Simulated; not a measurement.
# TiAlF2: a trial structure relaxed, part 2 of 4

Aim: relax a trial structure of TiAlF2 and see where it ends.

DFT PBE, scalar-relativistic, plane waves, PAW. The steps go on from the part before.

### 3 Coarse relaxation

File input.yaml:

```yaml
crystal:
  lattice:
    - [3.83683094, 0.0, 0.0]
    - [0.0, 3.83683094, 0.0]
    - [0.0, 0.0, 3.21073302]
  atoms:
    - { symbol: Ti, position: [0.0, 0.0, 0.0], spin: 1.0 }
    - { symbol: Al, position: [0.5, 0.5, 0.5] }
    - { symbol: F, position: [0.5, 0.0, 0.0] }
    - { symbol: F, position: [0.0, 0.5, 0.0] }
basis:
  ecutwfc: 420
kpoints:
  mp_grid: { grid: [4, 4, 6] }
hamiltonian:
  xc: pbe
scf:
  occupations: { method: gaussian, width: 0.1 }
  lower_state_search: "off"
output:
  forces: true
  stress: true
  eigenvalues: true
  populations: true
magnetization:
  spin_polarized: true
relax:
  adjacent_minimum: "off"
  f_tol: 0.04
  max_steps: 70
  cell: { stress_tol: 0.4 }
```

On the command line:

```bash
$ dft run input.yaml --threads 1 --pin off --max-ram 2560MiB --backend cpu --events-out ev --progress --plain --runs-dir out
```

What it wrote:

```text
Warning: RAYON_NUM_THREADS=1 ignored (pool sized by the plan → 1); use --threads N
Engine: dft, x86_64-unknown-linux-gnu
Pseudopotentials: kind: paw
Pseudopotential: Ti, paw, valence charge 12, recommended cutoff 420 eV (normal), Ti.paw
Pseudopotential: Al, paw, valence charge 3, recommended cutoff 420 eV (normal), Al.paw
Pseudopotential: F, paw, valence charge 7, recommended cutoff 420 eV (normal), F.paw
Functional definition: PBE
  parameter kappa = 0.804
  parameter beta = 0.06672455060314922
  exchange = pbe_x(kappa = kappa, mu = beta*pi^2/3)
  correlation = pbe_c(beta = beta)
Crystal: 4 atoms, lattice volume = 47.266 Å³
Basis set: ecut = 420 eV, 939 PW (Γ), exchange–correlation on 54×54×48 points (8 copies of the dense FFT grid, shifted against one another)
Bands: 19, of which v1, the nominal top of the filled ones, is band 15 counted from 1 (14 counted from 0)
Symmetry: 16 space group operations
Space group: P4/mmm (ITA 123), of the structure as read, at distance tolerance 3.6e-5 Å
Magnetic group: BNS 123.339 (UNI 999), of the structure as read, at distance tolerance 3.6e-5 Å
k-points: 24 of 96
Non-local potential: Ti, projectors of the file, l = 0: 3, l = 1: 2, l = 2: 3, l = 3: 1
Non-local potential: Al, projectors of the file, l = 0: 2, l = 1: 2, l = 2: 1
Non-local potential: F, projectors of the file, l = 0: 2, l = 1: 2, l = 2: 1
PAW form: soft (Blöchl's): semilocal exchange-correlation on the pseudo side does not see the compensation charge
PAW one-centre angular grid: Ti, 590 points (default); XC on 64 Gauss nodes
PAW one-centre angular grid: Al, 110 points (default); XC on 64 Gauss nodes
PAW one-centre angular grid: F, 110 points (default); XC on 64 Gauss nodes
Initial density: superposition of atomic densities (chi_scale 0.1, normalization cell, long waves kept (reshape's long-wave potential 0.01 eV rms))
Starting moments: Σ|m| = 1 μB on 1 of 4 sites
Initial wavefunctions: pseudopotential atomic-orbital guess
Functional: x = pbe(κ = 0.804, μ = 0.2195149727645171), c = pbe(β = 0.06672455060314922)
SCF iter   1: F=—  HF=-4664.386425 eV  |F-HF|=—  |Δ(HF+E_count)|=         —  Δρ=2.10e-1 (↑2.10e-1 ↓1.98e-1)  dr2=1.03e2  dr2_m=9.84e-2  M=1.353 μB ∫|m|=1.367 μB  β_m=1.00  ethr=3.10e-3  ⟨swp⟩=5.0  Hψ=3845  notcnv=0
preconditioner: auto → Kerker (q_TF=auto, 2.515 Å⁻¹)  [metal: Δε(μ)=0.012 eV  Ē_g=9.358 eV  σ=0.100 eV  W_gap=0.07  n_scr=10 (ndim 8)  ℏωp=24.8 eV  f_vac=0.000  D(μ)=3.76/eV (n_scr^D=38)]
spin=Collinear: Kerker preconditioning applied to the charge; magnetization (m = ρ↑ − ρ↓) channel mixes plain (no charge-response kernel on spin).
SCF iter   2: F=—  HF=-4653.064101 eV  |F-HF|=—  |Δ(HF+E_count)|=    1.13e1  Δρ=5.31e-2 (↑5.31e-2 ↓3.16e-2)  dr2=2.04e0  dr2_m=2.84e-1  M=0.475 μB ∫|m|=0.511 μB  β_m=0.30  ethr=3.10e-3  ⟨swp⟩=3.9  Hψ=2507  notcnv=0  defer=15
SCF iter   3: F=—  HF=-4652.907094 eV  |F-HF|=—  |Δ(HF+E_count)|=   1.57e-1  Δρ=3.17e-2 (↑3.17e-2 ↓2.24e-2)  dr2=1.14e0  dr2_m=1.19e-1  M=0.503 μB ∫|m|=0.544 μB  β_m=0.30  ethr=3.10e-3  ⟨swp⟩=2.5  Hψ=1672  notcnv=0  defer=11
SCF iter   4: F=—  HF=-4652.791958 eV  |F-HF|=—  |Δ(HF+E_count)|=   1.15e-1  Δρ=2.05e-2 (↑1.58e-2 ↓2.05e-2)  dr2=5.40e-1  dr2_m=1.20e-2  M=0.726 μB ∫|m|=0.745 μB  β_m=1.00  ethr=3.10e-3  ⟨swp⟩=2.5  Hψ=2209  notcnv=0  defer=13
SCF iter   5: F=—  HF=-4652.676551 eV  |F-HF|=—  |Δ(HF+E_count)|=   1.15e-1  Δρ=6.03e-3 (↑6.03e-3 ↓5.59e-3)  dr2=3.16e-2  dr2_m=3.48e-3  M=0.673 μB ∫|m|=0.698 μB  β_m=0.30  ethr=1.86e-3  ⟨swp⟩=3.1  Hψ=1650  notcnv=0  defer=14
SCF iter   6: F=—  HF=-4652.696701 eV  |F-HF|=—  |Δ(HF+E_count)|=   2.01e-2  Δρ=1.26e-2 (↑1.26e-2 ↓4.61e-3)  dr2=1.83e-1  dr2_m=9.61e-3  M=0.623 μB ∫|m|=0.638 μB  β_m=0.30  ethr=1.09e-4  ⟨swp⟩=2.2  Hψ=2194  notcnv=0  defer=14
Mixer restart at iter 6: flushing history
spin-set hold released at iteration 6 (site moments contracting): the magnetisation degrees of freedom join the quasi-Newton model from the next iteration; the mixer history was flushed
SCF iter   7: F=—  HF=-4652.673773 eV  |F-HF|=—  |Δ(HF+E_count)|=   2.29e-2  Δρ=3.69e-3 (↑3.69e-3 ↓1.98e-3)  dr2=5.86e-3  dr2_m=2.53e-3  M=0.631 μB ∫|m|=0.652 μB  β_m=0.34  ethr=1.09e-4  ⟨swp⟩=2.2  Hψ=1760  notcnv=0  defer=14
SCF iter   8: F=—  HF=-4652.675876 eV  |F-HF|=—  |Δ(HF+E_count)|=   2.10e-3  Δρ=2.23e-3 (↑2.23e-3 ↓1.96e-3)  dr2=1.11e-3  dr2_m=1.50e-3  M=0.620 μB ∫|m|=0.641 μB  β_m=0.67  ethr=2.02e-5  ⟨swp⟩=1.6  Hψ=1016  notcnv=0  defer=14
SCF iter   9: F=—  HF=-4652.678717 eV  |F-HF|=—  |Δ(HF+E_count)|=   2.84e-3  Δρ=1.00e-3 (↑8.02e-4 ↓1.00e-3)  dr2=1.31e-4  dr2_m=3.36e-4  M=0.573 μB ∫|m|=0.591 μB  β_m=0.84  ethr=3.82e-6  ⟨swp⟩=2.1  Hψ=1755  notcnv=0  defer=14
SCF iter  10: F=—  HF=-4652.679154 eV  |F-HF|=—  |Δ(HF+E_count)|=   4.38e-4  Δρ=8.32e-4 (↑8.32e-4 ↓5.43e-4)  dr2=1.19e-4  dr2_m=1.80e-4  M=0.539 μB ∫|m|=0.556 μB  β_m=0.92  ethr=4.53e-7  ⟨swp⟩=2.1  Hψ=1625  notcnv=0  defer=14
SCF iter  11: F=—  HF=-4652.679670 eV  |F-HF|=—  |Δ(HF+E_count)|=   5.16e-4  Δρ=6.88e-4 (↑6.88e-4 ↓2.56e-4)  dr2=2.23e-4  dr2_m=8.10e-5  M=0.477 μB ∫|m|=0.493 μB  β_m=0.96  ethr=4.11e-7  ⟨swp⟩=2.1  Hψ=1640  notcnv=0  defer=14
SCF iter  12: F=—  HF=-4652.679888 eV  |F-HF|=—  |Δ(HF+E_count)|=   2.17e-4  Δρ=4.85e-4 (↑4.85e-4 ↓2.92e-4)  dr2=1.02e-4  dr2_m=4.91e-5  M=0.434 μB ∫|m|=0.448 μB  β_m=0.59  ethr=4.11e-7  ⟨swp⟩=2.1  Hψ=1641  notcnv=0  defer=14
SCF iter  13: F=—  HF=-4652.680117 eV  |F-HF|=—  |Δ(HF+E_count)|=   2.29e-4  Δρ=3.28e-4 (↑3.28e-4 ↓2.20e-4)  dr2=4.45e-5  dr2_m=2.66e-5  M=0.377 μB ∫|m|=0.389 μB  β_m=0.12  ethr=3.52e-7  ⟨swp⟩=2.1  Hψ=1669  notcnv=0  defer=14
SCF iter  14: F=—  HF=-4652.680465 eV  |F-HF|=—  |Δ(HF+E_count)|=   3.49e-4  Δρ=2.39e-4 (↑2.39e-4 ↓1.67e-4)  dr2=3.28e-5  dr2_m=1.16e-5  M=0.346 μB ∫|m|=0.358 μB  β_m=0.99  ethr=1.53e-7  ⟨swp⟩=2.1  Hψ=1689  notcnv=0  defer=15
SCF iter  15: F=—  HF=-4652.680309 eV  |F-HF|=—  |Δ(HF+E_count)|=   1.56e-4  Δρ=4.78e-4 (↑4.76e-4 ↓4.78e-4)  dr2=2.97e-6  dr2_m=9.73e-5  M=0.255 μB ∫|m|=0.263 μB  β_m=0.93  ethr=1.13e-7  ⟨swp⟩=2.9  Hψ=1864  notcnv=0  defer=13  recentre
SCF iter  16: F=—  HF=-4652.680472 eV  |F-HF|=—  |Δ(HF+E_count)|=   1.62e-4  Δρ=1.65e-4 (↑1.65e-4 ↓1.39e-4)  dr2=5.78e-6  dr2_m=9.27e-6  M=0.344 μB ∫|m|=0.355 μB  β_m=0.71  ethr=1.02e-8  ⟨swp⟩=3.1  Hψ=2379  notcnv=0  defer=13
SCF iter  17: F=—  HF=-4652.680500 eV  |F-HF|=—  |Δ(HF+E_count)|=   2.84e-5  Δρ=1.27e-4 (↑1.27e-4 ↓9.72e-5)  dr2=1.44e-6  dr2_m=5.31e-6  M=0.331 μB ∫|m|=0.342 μB  β_m=0.85  ethr=1.02e-8  ⟨swp⟩=2.1  Hψ=1654  notcnv=0  defer=13
iter 18 did not close the SCF: its close was put off for a magnetic moment that had not settled (scf_convergence_deferred on its scf_iter line)
SCF iter  18: F=-4652.680523 eV  HF=-4652.680523 eV  |F-HF|=2.26e-8  |Δ(HF+E_count)|=   2.27e-5  Δρ=8.37e-6 (↑8.37e-6 ↓6.05e-6)  dr2=4.72e-8  dr2_m=5.25e-9  M=0.307 μB ∫|m|=0.317 μB  β_m=0.88  ethr=3.45e-10  ⟨swp⟩=4.7  Hψ=5140  notcnv=0
iter 19 did not close the SCF: its close was put off for a magnetic moment that had not settled (scf_convergence_deferred on its scf_iter line)
SCF iter  19: F=-4652.680523 eV  HF=-4652.680523 eV  |F-HF|=9.35e-9  |Δ(HF+E_count)|=   4.67e-8  Δρ=6.52e-6 (↑6.52e-6 ↓5.83e-6)  dr2=1.92e-9  dr2_m=1.60e-8  M=0.309 μB ∫|m|=0.319 μB  β_m=0.94  ethr=1.63e-10  ⟨swp⟩=2.2  Hψ=3140  notcnv=0
SCF iter  20: F=-4652.680523 eV  HF=-4652.680523 eV  |F-HF|=1.83e-10  |Δ(HF+E_count)|=   5.60e-8  Δρ=7.64e-7 (↑4.08e-7 ↓7.64e-7)  dr2=4.69e-10  dr2_m=5.87e-11  M=0.308 μB ∫|m|=0.318 μB  ethr=6.61e-12  ⟨swp⟩=1.0  Hψ=3118  notcnv=0
SCF 1 converged in 20 iterations: F = -4652.680523 eV  dr2 = 4.69e-10
relax step   1: F+E_penalty+E_count = -4652.68052263 eV  Δ(F+E_penalty+E_count) = +0.000e0 eV  max|allowed force component| = 1.832e-29 eV/Å  Δτ_max = 0.0000 Å  P = +32.892 GPa  Ω = 47.266 Å³  (20 SCF iters, dr2 threshold 1.00e-7 eV, accepted)
[... from here on, the SCF cycles and remarks between the steps are left out, and one step in 2 is shown ...]
relax step   2: F+E_penalty+E_count = -4653.42892232 eV  Δ(F+E_penalty+E_count) = -7.484e-1 eV  max|allowed force component| = 7.001e-30 eV/Å  Δτ_max = 0.0000 Å  P = +14.743 GPa  Ω = 52.745 Å³  energy of the carried Pulay correction = -1.632e-2 eV  (15 SCF iters, dr2 threshold 4.00e-7 eV, accepted)
relax step   4: F+E_penalty+E_count = -4653.72121609 eV  Δ(F+E_penalty+E_count) = -2.556e-2 eV  max|allowed force component| = 9.392e-30 eV/Å  Δτ_max = 0.0000 Å  P = -0.613 GPa  Ω = 60.413 Å³  energy of the carried Pulay correction = -3.697e-2 eV  (9 SCF iters, dr2 threshold 4.00e-7 eV, accepted)
relax step   6: F+E_penalty+E_count = -4653.91933567 eV  Δ(F+E_penalty+E_count) = -1.967e-1 eV  max|allowed force component| = 2.367e-30 eV/Å  Δτ_max = 0.0000 Å  P = +4.593 GPa  Ω = 60.079 Å³  stress off target by 6.98e0 GPa  SCF on the basis re-selected at this cell (its energy is not comparable with the rows above)  (8 SCF iters)
relax step   8: F+E_penalty+E_count = -4654.05152289 eV  Δ(F+E_penalty+E_count) = -4.348e-2 eV  max|allowed force component| = 4.709e-30 eV/Å  Δτ_max = 0.0000 Å  P = +0.232 GPa  Ω = 65.412 Å³  energy of the carried Pulay correction = -2.137e-2 eV  (8 SCF iters, dr2 threshold 4.00e-7 eV, accepted)
relax step  10: F+E_penalty+E_count = -4654.06627593 eV  Δ(F+E_penalty+E_count) = -5.223e-3 eV  max|allowed force component| = 1.913e-29 eV/Å  Δτ_max = 0.0000 Å  P = -0.091 GPa  Ω = 66.574 Å³  energy of the carried Pulay correction = -2.866e-2 eV  (8 SCF iters, dr2 threshold 4.00e-7 eV, accepted)
relax step  12: F+E_penalty+E_count = -4654.18122088 eV  Δ(F+E_penalty+E_count) = -3.566e-2 eV  max|allowed force component| = 6.983e-30 eV/Å  Δτ_max = 0.0000 Å  P = +1.030 GPa  Ω = 68.114 Å³  energy of the carried Pulay correction = -4.568e-3 eV  (8 SCF iters, dr2 threshold 4.00e-7 eV, accepted)
relax step  14: F+E_penalty+E_count = -4654.19285596 eV  Δ(F+E_penalty+E_count) = +1.994e-3 eV  max|allowed force component| = 5.611e-29 eV/Å  Δτ_max = 0.0000 Å  P = -0.022 GPa  Ω = 71.215 Å³  energy of the carried Pulay correction = -1.629e-2 eV  (9 SCF iters, dr2 threshold 4.00e-7 eV, accepted)
relax step  16: F+E_penalty+E_count = -4654.24923924 eV  Δ(F+E_penalty+E_count) = -1.308e-2 eV  max|allowed force component| = 8.653e-30 eV/Å  Δτ_max = 0.0000 Å  P = +0.442 GPa  Ω = 72.775 Å³  energy of the carried Pulay correction = -4.090e-3 eV  (11 SCF iters, dr2 threshold 4.00e-7 eV, accepted)
relax step  18: F+E_penalty+E_count = -4654.25267810 eV  Δ(F+E_penalty+E_count) = +1.635e-3 eV  max|allowed force component| = 2.416e-30 eV/Å  Δτ_max = 0.0000 Å  P = +0.051 GPa  Ω = 75.940 Å³  energy of the carried Pulay correction = -1.492e-2 eV  (11 SCF iters, dr2 threshold 4.00e-7 eV, accepted)
relax step  20: F+E_penalty+E_count = -4654.30102279 eV  Δ(F+E_penalty+E_count) = -1.410e-2 eV  max|allowed force component| = 1.943e-29 eV/Å  Δτ_max = 0.0000 Å  P = +0.306 GPa  Ω = 77.844 Å³  energy of the carried Pulay correction = -4.577e-3 eV  (9 SCF iters, dr2 threshold 4.00e-7 eV, accepted)
relax step  22: F+E_penalty+E_count = -4654.32287494 eV  Δ(F+E_penalty+E_count) = -1.814e-2 eV  max|allowed force component| = 1.918e-29 eV/Å  Δτ_max = 0.0000 Å  P = +0.390 GPa  Ω = 79.635 Å³  stress off target by 8.72e-1 GPa  SCF on the basis re-selected at this cell (its energy is not comparable with the rows above)  (7 SCF iters)
relax step  24: F+E_penalty+E_count = -4654.32401878 eV  Δ(F+E_penalty+E_count) = +1.728e-3 eV  max|allowed force component| = 1.923e-29 eV/Å  Δτ_max = 0.0000 Å  P = +0.343 GPa  Ω = 82.107 Å³  energy of the carried Pulay correction = -5.804e-3 eV  (9 SCF iters, dr2 threshold 4.00e-7 eV, accepted)
relax step  26: F+E_penalty+E_count = -4654.33297709 eV  Δ(F+E_penalty+E_count) = -8.242e-3 eV  max|allowed force component| = 1.923e-29 eV/Å  Δτ_max = 0.0000 Å  P = +0.066 GPa  Ω = 82.227 Å³  stress off target by 2.41e-1 GPa  SCF on the basis re-selected at this cell (its energy is not comparable with the rows above)  (7 SCF iters)
[... 1 line left out ...]
SCF converged after 7 iterations
Magnetization: 1.8006 μB (15.4003 up, 13.5997 down)
Absolute magnetization: 1.8397 μB (∫|ρ↑−ρ↓|, with the PAW one-centre terms)
Spin contamination: 0.0283 ħ² per cell (⟨S²⟩ above its minimum at these occupations)
Per-site moments (μB) at R_I (Å): [(0.9691297731551466, 0.8052639192518471), (0.07746197634115644, 1.37339572631646), (0.0008704177897230336, 0.8052639192518471), (0.0008704177897232776, 0.8052639192518471)]
Free energy (F): -4654.332977 eV
Harris-Foulkes:  -4654.332977 eV  (|F-HF|=9.10e-10)
Internal energy: -4654.306875 eV  (E = F + TS)
E sigma→0 (E₀):  -4654.319926 eV
Entropy (-TS):   -0.026103 eV (-6.526 meV/atom)
Fermi energy:    5.144635 eV
--- Per-component energies (eV) ---
  E_band       = -378.740347
  E_kinetic    = 700.234457
  E_local      = -3640.085703  (includes V_loc(G=0)·N_el)
  E_nonlocal   = 168.851558
  E_hartree    = 1523.998563
  E_xc         = -291.478313
  E_vxc        = -348.254162  (∫ρ·V_xc dr)
  E_paw        = -1916.664990  (= ΣΔE_a)
  E_vpaw       = -307.485705  (= ΣTr[D̂ρ^β])
  E_aug_tail   = 0.004359  (compensation charges beyond the density's cutoff)
  E_ewald      = -1199.166806
  E_smearing   = -0.026103  (= −TS)
  E_closure    = 0.000000  (closes the sum)
  Σ components = -4654.332977   (vs F -4654.332977, Δ=0.00e0)
--- Forces (eV/Å), atoms counted from 1 ---
  atom   1  Ti     0.00000000     0.00000000     0.00000000
  atom   2  Al    -0.00000000    -0.00000000     0.00000000
  atom   3  F     -0.00000000     0.00000000     0.00000000
  atom   4  F      0.00000000    -0.00000000     0.00000000
  max |Σ_I F_I| component: 2.45e-29 eV/Å
--- Stress (GPa, compression-positive) ---
       -0.021599       0.000000       0.000000
        0.000000      -0.021599       0.000000
        0.000000       0.000000       0.240821
  P = ⅓ Tr σ = 0.0659 GPa (0.659 kbar)
--- Band table (eV; the first three rows and the last of 48) ---
  k-point 0 ↑: bands = ["-53.4808", "-29.9185", "-29.9185", "-29.5789", "-21.1166", "-20.8333", "-2.7583", "-2.7583", "-2.5098", "-1.6764", "-1.5283", "-1.5283", "-0.5552", "4.6477", "4.6477", "4.7798", "5.3454", "6.0828", "6.5106"]
  k-point 1 ↑: bands = ["-53.4808", "-29.9185", "-29.9185", "-29.5789", "-21.1165", "-20.8332", "-2.7573", "-2.7573", "-2.6204", "-1.6803", "-1.5278", "-1.5278", "-0.2977", "4.6199", "4.6199", "4.7806", "4.9006", "6.0674", "6.5116"]
  k-point 2 ↑: bands = ["-53.4808", "-29.9185", "-29.9185", "-29.5790", "-21.1162", "-20.8332", "-2.7975", "-2.7556", "-2.7556", "-1.6877", "-1.5270", "-1.5270", "0.2406", "4.0505", "4.5662", "4.5662", "4.7821", "6.1284", "6.5138"]
  k-point 23 ↓: bands = ["-52.1878", "-29.0708", "-29.0708", "-27.8450", "-20.3197", "-20.3197", "-4.2156", "-4.0002", "-3.5483", "-2.3035", "-2.3035", "-0.9619", "2.2421", "5.4030", "5.4030", "6.5410", "7.1231", "7.5196", "7.6054"]
--- Relaxed structure (20 steps of the walk, 20 accepted, 6 SCFs on fresh bases) ---
  F+E_penalty+E_count = -4654.33297709 eV   max|allowed force component| = 1.923e-29 eV/Å   (the final SCF, on the basis selected at the relaxed cell)
  cell:  # Å, volume = 82.2269 Å³
    - [3.9043099115241082, 2.2545231670978403e-33, 0.0]
    - [2.152335148192556e-33, 3.9043099115241082, 0.0]
    - [0.0, 0.0, 5.394178198683427]
  atoms:
    - { symbol: Ti, position: [-3.4961162108473515e-35, -9.683243517025258e-36, 0.0] }
    - { symbol: Al, position: [0.5000000000000001, 0.5000000000000001, 0.5] }
    - { symbol: F, position: [0.5000000000000001, 9.150923624256216e-36, 0.0] }
    - { symbol: F, position: [4.113802598074767e-34, 0.5000000000000001, 0.0] }
--- Löwdin populations: 4 sites ---
  site symbol       q [e]    m [muB]
     0     Ti     10.9288     1.6399
     1     Al      3.1107     0.1540
     2      F      7.4433    -0.0062
     3      F      7.4433    -0.0062
  spilling = 0.002551 (of n_electrons = 29.000000)
```

Run time: 72 s. Hardware: 1 thread of INTEL XEON PLATINUM 8581C at 2.30GHz (Emerald Rapids), shared host; peak memory 0.45 GiB.

The steps of the relaxation:

| step | energy from step 1 (eV/cell) | largest force component (eV/Å) | pressure (GPa) | volume (Å³) |
| --- | --- | --- | --- | --- |
| 1 | 0.0000 | 0.0000 | 32.89 | 47.27 |
| 2 | -0.7484 | 0.0000 | 14.74 | 52.75 |
| 3 | -1.0151 | 0.0000 | 4.32 | 57.70 |
| 4 | -1.0407 | 0.0000 | -0.61 | 60.41 |
| 5 | -1.0422 | 0.0000 | -0.01 | 60.08 |
| 6 | -1.2388 | 0.0000 | 4.59 | 60.08 |
| 7 | -1.3275 | 0.0000 | 1.85 | 63.07 |
| 8 | -1.3710 | 0.0000 | 0.23 | 65.41 |
| 9 | -1.3805 | 0.0000 | -0.86 | 67.16 |
| 10 | -1.3858 | 0.0000 | -0.09 | 66.57 |
| 11 | -1.4650 | 0.0000 | 1.02 | 66.57 |
| 12 | -1.5007 | 0.0000 | 1.03 | 68.11 |
| 13 | -1.5143 | 0.0000 | 0.24 | 70.20 |
| 14 | -1.5123 | 0.0000 | -0.02 | 71.22 |
| 15 | -1.5556 | 0.0000 | 0.56 | 71.22 |
| 16 | -1.5687 | 0.0000 | 0.44 | 72.78 |
| 17 | -1.5738 | 0.0000 | 0.14 | 74.75 |
| 18 | -1.5722 | 0.0000 | 0.05 | 75.94 |
| 19 | -1.6064 | 0.0000 | 0.47 | 75.94 |
| 20 | -1.6205 | 0.0000 | 0.31 | 77.84 |
| 21 | -1.6242 | 0.0000 | 0.19 | 79.64 |
| 22 | -1.6424 | 0.0000 | 0.39 | 79.64 |
| 23 | -1.6452 | 0.0000 | 0.05 | 81.14 |
| 24 | -1.6435 | 0.0000 | 0.34 | 82.11 |
| 25 | -1.6442 | 0.0000 | -0.01 | 82.23 |
| 26 | -1.6525 | 0.0000 | 0.07 | 82.23 |

Step 1 is the start. Steps 6, 11, 15, 19, 22, 26 each repeat the geometry before them on a plane-wave basis chosen anew, so the energy can jump there without any move. The walk judges its steps with a correction for the finite basis (Pulay term) that this column leaves out, so accepted steps can climb here and lower ones be refused.

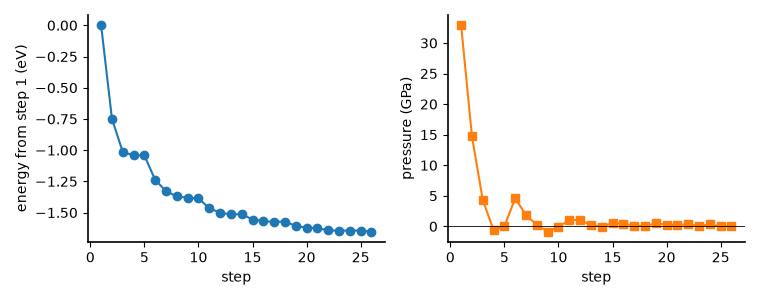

Energy and pressure along the relaxation.

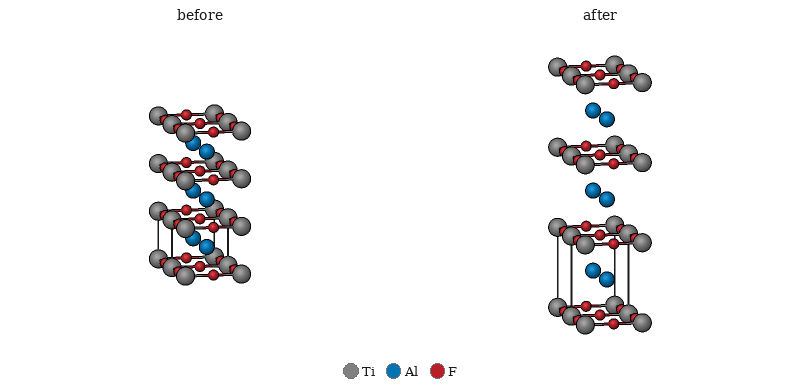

The structure before (left) and after (right) the relaxation, drawn at the same scale.

|  | before | after | change |
| --- | --- | --- | --- |
| a (Å) | 3.837 | 3.904 | +1.8 % |
| b (Å) | 3.837 | 3.904 | +1.8 % |
| c (Å) | 3.211 | 5.394 | +68.0 % |
| volume (Å³/atom) | 11.82 | 20.56 | +74.0 % |
| shortest distance (Å) | 1.918 | 1.952 | +1.8 % |
| space group (0.01 Å) | P4/mmm | P4/mmm | same |

The end holds layers, chains or molecules that no bond joins, and this functional has no dispersion term, so the space between them comes out too large.

The run keeps the 16 symmetry operations of the start, so it could not have lowered the symmetry.

By site:

| atom | moment in the atom's sphere (μB) | Löwdin electrons |
| --- | --- | --- |
| Ti1 | 0.97 | 10.93 |
| Al2 | 0.08 | 3.11 |
| F3 | 0.00 | 7.44 |
| F4 | 0.00 | 7.44 |

[end of part 2 of 4]
